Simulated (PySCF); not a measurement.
# H₅SeO+, a complex of two parts: interaction energy

Aim: the interaction energy of `[OH3+]` with `[SeH2]`.

Programs: PySCF 2.14.0. All values are calculated, for the isolated system unless a continuum is named. Atoms count from 0, parts from 1.

### 1 Starting point

7 atoms, charge 1, multiplicity 1; geometry: GFN2-xTB. Parts: 1 = atoms 0–3, `[OH3+]`, charge 1; 2 = atoms 4–6, `[SeH2]`, charge 0. In the given geometry H3 has moved to Se4 of another part (1.48 Å), so values for the parts refer to these atom groups.

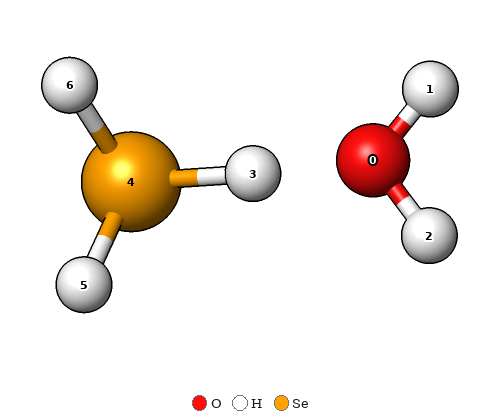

The starting geometry (oxygen red, hydrogen white, selenium orange), atoms numbered.

### 2 Relaxing the molecule at PBE0-D3(BJ)/def2-TZVPD

Job settings and geometry (Å):

```
{"job": {"xc": "PBE0", "basis": "def2-TZVPD", "d3": "d3bj", "grid": 3, "kind": "geom", "shake": 0.01}, "charge": 1, "multiplicity": 1, "parts": [{"atoms": "0-3", "charge": 1, "multiplicity": 1}, {"atoms": "4-6", "charge": 0, "multiplicity": 1}]}
O      0.046778    -0.063571     0.195141
H     -0.499538    -0.836968     0.020557
H     -0.540467     0.720533    -0.046336
H      1.608321    -0.023841    -0.057940
Se     3.086485    -0.001783    -0.118892
H      3.168870     1.236391     0.663016
H      3.241036    -0.826813     1.075573
```

Run with:

```sh
$ OMP_NUM_THREADS=1 python cluster_run.py task.json out
```

This one command runs all jobs of the session in turn.

What it wrote:

```text
step   0  E = -2479.15518287  max force = 0.032224
step   1  E = -2479.16011757  max force = 0.016221
step   2  E = -2479.16008745  max force = 0.021922
step   3  E = -2479.16171710  max force = 0.006804
step   4  E = -2479.16202472  max force = 0.005923
step   5  E = -2479.16169360  max force = 0.014165
step   6  E = -2479.16291993  max force = 0.005238
step   7  E = -2479.16291087  max force = 0.004934
step   8  E = -2479.16321592  max force = 0.002589
step   9  E = -2479.16337192  max force = 0.002618
step  10  E = -2479.16343327  max force = 0.000936
step  11  E = -2479.16345228  max force = 0.000206
step  12  E = -2479.16345336  max force = 0.000237
optimisation converged
```

Wall time 2.5 min (1 thread of Arm Neoverse N1, shared host); peak memory 0.61 GiB.

Along the way: (the energy doesn't fall at every step)

```
step  energy from step 0 (eV)  largest force component (eV/Å)
   0                   0.0000                          1.6570
   1                  -0.1343                          0.8341
   2                  -0.1335                          1.1273
   3                  -0.1778                          0.3499
   4                  -0.1862                          0.3046
   5                  -0.1772                          0.7284
   6                  -0.2105                          0.2693
   7                  -0.2103                          0.2537
   8                  -0.2186                          0.1331
   9                  -0.2228                          0.1346
  10                  -0.2245                          0.0481
  11                  -0.2250                          0.0106
  12                  -0.2251                          0.0122
```

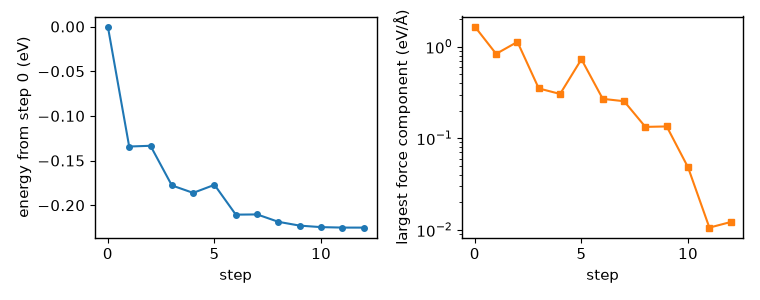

Energy and largest force along the relaxation.

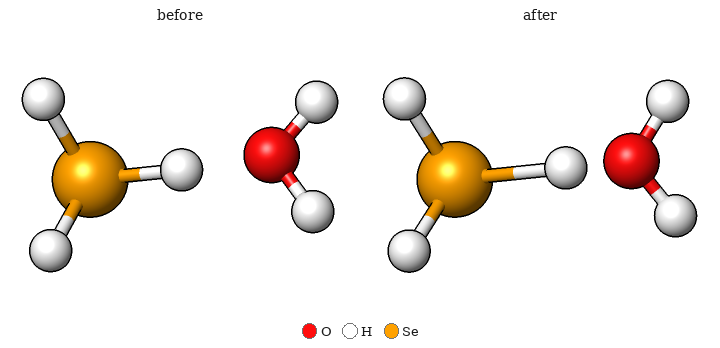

The geometry before (left) and after (right).

Distances of close pairs at the start and the end, largest changes first:

```csv
bond,before (Å),after (Å),change (Å)
O0–H3,1.582,1.146,-0.436
H3–Se4,1.480,1.876,+0.397
O0–H2,1.009,0.971,-0.038
Se4–H6,1.460,1.472,+0.012
O0–H1,0.963,0.971,+0.009
Se4–H5,1.467,1.472,+0.005
```

The next job starts from the end point, and lists it.

| at the end point | value |
| --- | --- |
| rotational constants (GHz, main isotopes) | 86.673, 3.523, 3.494 |

Contacts at the end point (a selection, picked against the atoms' radii; other short pairs can be missing):

| atoms | distance (Å) | kind (by distance and angle) | angle (°) |
| --- | --- | --- | --- |
| H3···Se4 | 1.88 | hydrogen bond | 178 |

Against the parts relaxed at this level the binding energy is -27.59 kcal/mol, without counterpoise.

### 3 Coupled-cluster interaction energy: CCSD(T) and MP2, 1.88 Å

Job settings and geometry (Å):

```
{"job": {"kind": "intercc", "basis": "aug-cc-pVDZ", "basis_mid": "aug-cc-pVTZ", "basis_large": "aug-cc-pVQZ"}, "charge": 1, "multiplicity": 1, "parts": [{"atoms": "0-3", "charge": 1, "multiplicity": 1}, {"atoms": "4-6", "charge": 0, "multiplicity": 1}]}
O      0.053879     0.017442     0.245610
H     -0.372933    -0.846363     0.121822
H     -0.403796     0.682921    -0.294167
H      1.187389    -0.005783     0.077632
Se     3.053417    -0.019575    -0.119676
H      3.238089     1.217426     0.656854
H      3.265717    -0.853375     1.074928
```

With the program's defaults for keys left out, this is: CCSD(T)/aug-cc-pVDZ and MP2/aug-cc-pVTZ, aug-cc-pVQZ counterpoise interaction energy, frozen core, gas phase.

What it wrote:

```text
part 1, own basis, geometry of the cluster
final grid: 27328 points
cycle   1  E = -76.2930361618  dE =  2.110e-01  |g| = 2.993e-01  |ddm| = 3.278e+00
cycle   2  E = -76.3165822032  dE = -2.355e-02  |g| = 6.847e-02  |ddm| = 6.221e-01
cycle   3  E = -76.3175698742  dE = -9.877e-04  |g| = 2.561e-02  |ddm| = 1.324e-01
cycle   4  E = -76.3176967153  dE = -1.268e-04  |g| = 7.599e-03  |ddm| = 3.959e-02
cycle   5  E = -76.3177129228  dE = -1.621e-05  |g| = 1.886e-03  |ddm| = 1.301e-02
cycle   6  E = -76.3177144045  dE = -1.482e-06  |g| = 2.913e-04  |ddm| = 3.767e-03
cycle   7  E = -76.3177144554  dE = -5.086e-08  |g| = 4.683e-05  |ddm| = 8.705e-04
cycle   8  E = -76.3177144567  dE = -1.339e-09  |g| = 8.148e-06  |ddm| = 1.340e-04
cycle   9  E = -76.3177144567  dE = -3.475e-11  |g| = 1.548e-06  |ddm| = 2.055e-05
converged SCF energy = -76.3177144567

part 2, own basis, geometry of the cluster
final grid: 23824 points
cycle   1  E = -2401.0313113784  dE = -1.039e+00  |g| = 1.955e-01  |ddm| = 2.950e+00
cycle   2  E = -2401.0471737672  dE = -1.586e-02  |g| = 6.237e-02  |ddm| = 4.026e-01
cycle   3  E = -2401.0486459408  dE = -1.472e-03  |g| = 1.785e-02  |ddm| = 1.107e-01
cycle   4  E = -2401.0488917043  dE = -2.458e-04  |g| = 5.100e-03  |ddm| = 4.333e-02
cycle   5  E = -2401.0489083224  dE = -1.662e-05  |g| = 1.743e-03  |ddm| = 1.145e-02
cycle   6  E = -2401.0489100083  dE = -1.686e-06  |g| = 3.050e-04  |ddm| = 4.081e-03
cycle   7  E = -2401.0489100959  dE = -8.756e-08  |g| = 4.218e-05  |ddm| = 1.111e-03
cycle   8  E = -2401.0489100976  dE = -1.761e-09  |g| = 9.572e-06  |ddm| = 1.427e-04
cycle   9  E = -2401.0489100977  dE = -9.459e-11  |g| = 1.788e-06  |ddm| = 3.725e-05
converged SCF energy = -2401.0489100977

part 1, own basis, relaxed alone
final grid: 27328 points
cycle   1  E = -76.3140088824  dE =  3.316e-01  |g| = 3.081e-01  |ddm| = 3.361e+00
cycle   2  E = -76.3385277709  dE = -2.452e-02  |g| = 7.732e-02  |ddm| = 6.669e-01
cycle   3  E = -76.3395835694  dE = -1.056e-03  |g| = 2.974e-02  |ddm| = 1.498e-01
cycle   4  E = -76.3397396587  dE = -1.561e-04  |g| = 6.670e-03  |ddm| = 4.340e-02
cycle   5  E = -76.3397522468  dE = -1.259e-05  |g| = 1.561e-03  |ddm| = 1.246e-02
cycle   6  E = -76.3397532136  dE = -9.667e-07  |g| = 2.411e-04  |ddm| = 2.777e-03
cycle   7  E = -76.3397532462  dE = -3.266e-08  |g| = 4.000e-05  |ddm| = 7.097e-04
cycle   8  E = -76.3397532471  dE = -9.188e-10  |g| = 6.258e-06  |ddm| = 1.168e-04
converged SCF energy = -76.3397532471

part 2, own basis, relaxed alone
final grid: 23824 points
cycle   1  E = -2401.0314642305  dE = -1.032e+00  |g| = 1.953e-01  |ddm| = 2.957e+00
cycle   2  E = -2401.0472598118  dE = -1.580e-02  |g| = 6.246e-02  |ddm| = 4.041e-01
cycle   3  E = -2401.0487298647  dE = -1.470e-03  |g| = 1.782e-02  |ddm| = 1.108e-01
cycle   4  E = -2401.0489757413  dE = -2.459e-04  |g| = 5.054e-03  |ddm| = 4.350e-02
cycle   5  E = -2401.0489922962  dE = -1.655e-05  |g| = 1.735e-03  |ddm| = 1.150e-02
cycle   6  E = -2401.0489939338  dE = -1.638e-06  |g| = 3.031e-04  |ddm| = 4.042e-03
cycle   7  E = -2401.0489940200  dE = -8.616e-08  |g| = 4.176e-05  |ddm| = 1.107e-03
cycle   8  E = -2401.0489940217  dE = -1.727e-09  |g| = 9.377e-06  |ddm| = 1.425e-04
cycle   9  E = -2401.0489940218  dE = -1.119e-10  |g| = 1.734e-06  |ddm| = 3.678e-05
converged SCF energy = -2401.0489940218

cluster
final grid: 6640 points
cycle   1  E = -2477.4035291745  dE = -6.153e-02  |g| = 1.214e-01  |ddm| = 1.048e+00
cycle   2  E = -2477.4106872865  dE = -7.158e-03  |g| = 4.151e-02  |ddm| = 2.998e-01
cycle   3  E = -2477.4119737002  dE = -1.286e-03  |g| = 1.944e-02  |ddm| = 1.078e-01
cycle   4  E = -2477.4122535559  dE = -2.799e-04  |g| = 3.605e-03  |ddm| = 6.953e-02
cycle   5  E = -2477.4122605816  dE = -7.026e-06  |g| = 1.709e-03  |ddm| = 9.577e-03
cycle   6  E = -2477.4122615650  dE = -9.834e-07  |g| = 3.237e-04  |ddm| = 3.279e-03
cycle   7  E = -2477.4122616541  dE = -8.912e-08  |g| = 9.482e-05  |ddm| = 1.189e-03
cycle   8  E = -2477.4122616604  dE = -6.235e-09  |g| = 2.888e-05  |ddm| = 3.162e-04
cycle   9  E = -2477.4122616609  dE = -5.011e-10  |g| = 6.561e-06  |ddm| = 8.827e-05
converged SCF energy = -2477.4122616609

part 1 in the basis of the cluster
final grid: 6640 points
cycle   1  E = -76.3178128799  dE = -1.006e-04  |g| = 1.963e-03  |ddm| = 4.330e-01
cycle   2  E = -76.3178139001  dE = -1.020e-06  |g| = 2.246e-04  |ddm| = 4.204e-02
cycle   3  E = -76.3178139163  dE = -1.621e-08  |g| = 1.874e-05  |ddm| = 5.215e-03
cycle   4  E = -76.3178139165  dE = -1.254e-10  |g| = 8.719e-06  |ddm| = 1.391e-04
converged SCF energy = -76.3178139165

part 2 in the basis of the cluster
final grid: 6640 points
cycle   1  E = -2401.0489675473  dE = -5.986e-05  |g| = 1.640e-03  |ddm| = 2.894e-01
cycle   2  E = -2401.0489684851  dE = -9.377e-07  |g| = 3.332e-04  |ddm| = 4.627e-02
cycle   3  E = -2401.0489685207  dE = -3.567e-08  |g| = 1.220e-04  |ddm| = 9.146e-03
cycle   4  E = -2401.0489685232  dE = -2.436e-09  |g| = 1.424e-05  |ddm| = 1.620e-03
cycle   5  E = -2401.0489685233  dE = -1.405e-10  |g| = 2.694e-06  |ddm| = 3.783e-04
converged SCF energy = -2401.0489685233

Interaction energy (kcal/mol)
  counterpoise      -34.136
  uncorrected       -36.877
  dispersion part     0.000
  deformation        10.913
  binding           -23.223

Decomposition of the uncorrected value (kcal/mol)
  electrostatic     -18.577
  Pauli              34.024
  orbital           -44.087
  dispersion          0.000
  correlation        -8.236

Charge of each part in the cluster: 0.843 0.157
part 1, own basis, geometry of the cluster
final grid: 27328 points
cycle   1  E = -76.2985002914  dE =  2.099e-01  |g| = 3.021e-01  |ddm| = 3.441e+00
cycle   2  E = -76.3220768628  dE = -2.358e-02  |g| = 6.896e-02  |ddm| = 5.176e-01
cycle   3  E = -76.3230634391  dE = -9.866e-04  |g| = 2.464e-02  |ddm| = 1.281e-01
cycle   4  E = -76.3231836505  dE = -1.202e-04  |g| = 7.778e-03  |ddm| = 3.956e-02
cycle   5  E = -76.3231997948  dE = -1.614e-05  |g| = 1.972e-03  |ddm| = 1.370e-02
cycle   6  E = -76.3232013561  dE = -1.561e-06  |g| = 3.102e-04  |ddm| = 3.829e-03
cycle   7  E = -76.3232014135  dE = -5.740e-08  |g| = 5.087e-05  |ddm| = 8.650e-04
cycle   8  E = -76.3232014151  dE = -1.554e-09  |g| = 8.898e-06  |ddm| = 1.431e-04
cycle   9  E = -76.3232014151  dE = -4.098e-11  |g| = 1.703e-06  |ddm| = 2.136e-05
converged SCF energy = -76.3232014151

part 2, own basis, geometry of the cluster
final grid: 23824 points
cycle   1  E = -2401.0341378342  dE = -1.048e+00  |g| = 2.189e-01  |ddm| = 6.810e+00
cycle   2  E = -2401.0503704228  dE = -1.623e-02  |g| = 7.901e-02  |ddm| = 5.752e-01
cycle   3  E = -2401.0519310373  dE = -1.561e-03  |g| = 1.942e-02  |ddm| = 1.939e-01
cycle   4  E = -2401.0522099282  dE = -2.789e-04  |g| = 4.955e-03  |ddm| = 5.807e-02
cycle   5  E = -2401.0522316902  dE = -2.176e-05  |g| = 1.658e-03  |ddm| = 1.828e-02
cycle   6  E = -2401.0522325933  dE = -9.030e-07  |g| = 3.858e-04  |ddm| = 5.094e-03
cycle   7  E = -2401.0522327103  dE = -1.170e-07  |g| = 5.617e-05  |ddm| = 1.379e-03
cycle   8  E = -2401.0522327133  dE = -3.020e-09  |g| = 1.370e-05  |ddm| = 2.495e-04
cycle   9  E = -2401.0522327135  dE = -1.901e-10  |g| = 3.267e-06  |ddm| = 6.360e-05
converged SCF energy = -2401.0522327135

part 1, own basis, relaxed alone
final grid: 27328 points
cycle   1  E = -76.3197175274  dE =  3.303e-01  |g| = 3.103e-01  |ddm| = 3.522e+00
cycle   2  E = -76.3442313697  dE = -2.451e-02  |g| = 7.745e-02  |ddm| = 5.497e-01
cycle   3  E = -76.3452818685  dE = -1.050e-03  |g| = 2.883e-02  |ddm| = 1.461e-01
cycle   4  E = -76.3454298509  dE = -1.480e-04  |g| = 6.954e-03  |ddm| = 4.315e-02
cycle   5  E = -76.3454427086  dE = -1.286e-05  |g| = 1.626e-03  |ddm| = 1.366e-02
cycle   6  E = -76.3454437315  dE = -1.023e-06  |g| = 2.573e-04  |ddm| = 3.002e-03
cycle   7  E = -76.3454437685  dE = -3.697e-08  |g| = 4.332e-05  |ddm| = 6.832e-04
cycle   8  E = -76.3454437695  dE = -1.062e-09  |g| = 6.912e-06  |ddm| = 1.250e-04
cycle   9  E = -76.3454437696  dE = -2.196e-11  |g| = 1.115e-06  |ddm| = 1.729e-05
converged SCF energy = -76.3454437696

part 2, own basis, relaxed alone
final grid: 23824 points
cycle   1  E = -2401.0343003925  dE = -1.041e+00  |g| = 2.187e-01  |ddm| = 6.819e+00
cycle   2  E = -2401.0504636884  dE = -1.616e-02  |g| = 7.922e-02  |ddm| = 5.748e-01
cycle   3  E = -2401.0520231694  dE = -1.559e-03  |g| = 1.944e-02  |ddm| = 1.946e-01
cycle   4  E = -2401.0523022091  dE = -2.790e-04  |g| = 4.978e-03  |ddm| = 5.797e-02
cycle   5  E = -2401.0523240261  dE = -2.182e-05  |g| = 1.694e-03  |ddm| = 1.832e-02
cycle   6  E = -2401.0523249614  dE = -9.354e-07  |g| = 3.824e-04  |ddm| = 5.165e-03
cycle   7  E = -2401.0523250781  dE = -1.166e-07  |g| = 5.563e-05  |ddm| = 1.376e-03
cycle   8  E = -2401.0523250810  dE = -2.974e-09  |g| = 1.349e-05  |ddm| = 2.473e-04
cycle   9  E = -2401.0523250812  dE = -1.664e-10  |g| = 3.222e-06  |ddm| = 6.289e-05
converged SCF energy = -2401.0523250812

cluster
final grid: 6640 points
cycle   1  E = -2477.4121961112  dE = -6.120e-02  |g| = 1.284e-01  |ddm| = 1.179e+00
cycle   2  E = -2477.4194192174  dE = -7.223e-03  |g| = 4.380e-02  |ddm| = 3.482e-01
cycle   3  E = -2477.4206824247  dE = -1.263e-03  |g| = 2.083e-02  |ddm| = 1.264e-01
cycle   4  E = -2477.4210093980  dE = -3.270e-04  |g| = 3.712e-03  |ddm| = 7.399e-02
cycle   5  E = -2477.4210166850  dE = -7.287e-06  |g| = 1.769e-03  |ddm| = 1.041e-02
cycle   6  E = -2477.4210177282  dE = -1.043e-06  |g| = 3.500e-04  |ddm| = 3.472e-03
cycle   7  E = -2477.4210178234  dE = -9.521e-08  |g| = 1.057e-04  |ddm| = 1.308e-03
cycle   8  E = -2477.4210178303  dE = -6.923e-09  |g| = 3.342e-05  |ddm| = 4.189e-04
cycle   9  E = -2477.4210178309  dE = -5.880e-10  |g| = 8.019e-06  |ddm| = 1.077e-04
converged SCF energy = -2477.4210178309

part 1 in the basis of the cluster
final grid: 6640 points
cycle   1  E = -76.3232321045  dE = -3.303e-05  |g| = 1.044e-03  |ddm| = 4.944e-01
cycle   2  E = -76.3232323800  dE = -2.755e-07  |g| = 1.078e-04  |ddm| = 4.575e-02
cycle   3  E = -76.3232323836  dE = -3.588e-09  |g| = 7.430e-06  |ddm| = 5.215e-03
cycle   4  E = -76.3232323836  dE = -1.478e-11  |g| = 3.954e-06  |ddm| = 1.224e-04
converged SCF energy = -76.3232323836

part 2 in the basis of the cluster
final grid: 6640 points
cycle   1  E = -2401.0522434353  dE = -1.233e-05  |g| = 6.197e-04  |ddm| = 2.337e-01
cycle   2  E = -2401.0522435554  dE = -1.201e-07  |g| = 7.733e-05  |ddm| = 2.236e-02
cycle   3  E = -2401.0522435589  dE = -3.422e-09  |g| = 1.357e-05  |ddm| = 3.358e-03
cycle   4  E = -2401.0522435589  dE = -7.913e-11  |g| = 5.572e-06  |ddm| = 3.115e-04
converged SCF energy = -2401.0522435589

Interaction energy (kcal/mol)
  counterpoise      -34.637
  uncorrected       -37.571
  dispersion part     0.000
  deformation        11.163
  binding           -23.474

Decomposition of the uncorrected value (kcal/mol)
  electrostatic     -18.354
  Pauli              33.689
  orbital           -43.941
  dispersion          0.000
  correlation        -8.964

Charge of each part in the cluster: 0.844 0.156
part 1 in the basis of the cluster: E(HF) = -76.296284089  E2 = -0.217752815  E(CCSD corr) = -0.228146663  (T) = -0.004786830
part 2 in the basis of the cluster: E(HF) = -2400.975305146  E2 = -0.159023384  E(CCSD corr) = -0.179579370  (T) = -0.005233845
cluster: E(HF) = -2477.317094379  E2 = -0.383916320  E(CCSD corr) = -0.412402102  (T) = -0.011265530

Counterpoise interaction energy (kcal/mol)
  hf_small                 -28.555
  mp2_small                -33.035
  ccsd_small               -31.489
  ccsdt_small              -32.270
  hf_large                 -28.578
  mp2_large                -34.637
  hf_middle                -28.539
  mp2_middle               -34.136
  scs_mp2_large            -33.196
  mp2_limit                -34.973
  ccsdt_less_mp2             0.765
  ccsdt_limit_estimate     -34.208
  bsse_mp2_large             2.934
```

It took 3.8 min on 1 thread of Arm Neoverse N1, shared host; peak memory 1.2 GiB.

Contacts at this geometry (a selection, picked against the atoms' radii; other short pairs can be missing):

| atoms | distance (Å) | kind (by distance and angle) | angle (°) |
| --- | --- | --- | --- |
| H3···Se4 | 1.88 | hydrogen bond | 178 |

Differences are taken before rounding.

```
                 method  interaction energy (kcal/mol)  from CCSD(T), limit estimate (kcal/mol)
         HF/aug-cc-pVDZ                         -28.55                                    +5.65
        MP2/aug-cc-pVDZ                         -33.04                                    +1.17
       CCSD/aug-cc-pVDZ                         -31.49                                    +2.72
    CCSD(T)/aug-cc-pVDZ                         -32.27                                    +1.94
         HF/aug-cc-pVQZ                         -28.58                                    +5.63
        MP2/aug-cc-pVQZ                         -34.64                                    -0.43
    SCS-MP2/aug-cc-pVQZ                         -33.20                                    +1.01
      MP2, extrapolated                         -34.97                                    -0.77
CCSD(T), limit estimate                         -34.21                                        0
```

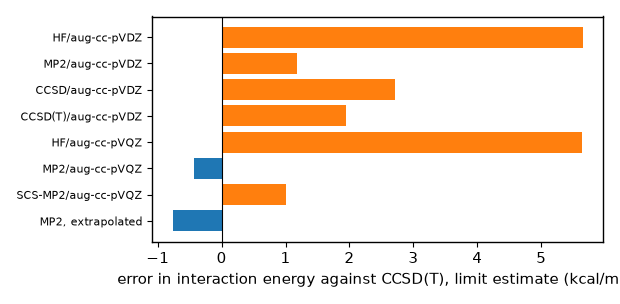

Deviations from CCSD(T), limit estimate, method by method.

These energies keep the parts at their geometry in the cluster; deforming them to it costs 11.16 kcal/mol (MP2).

At this geometry H3 is shared between O0 (1.15 Å) and Se4 (1.88 Å): a shared proton, so the energy depends on which part it is counted to.

(Part 1 of 4 ends here.)
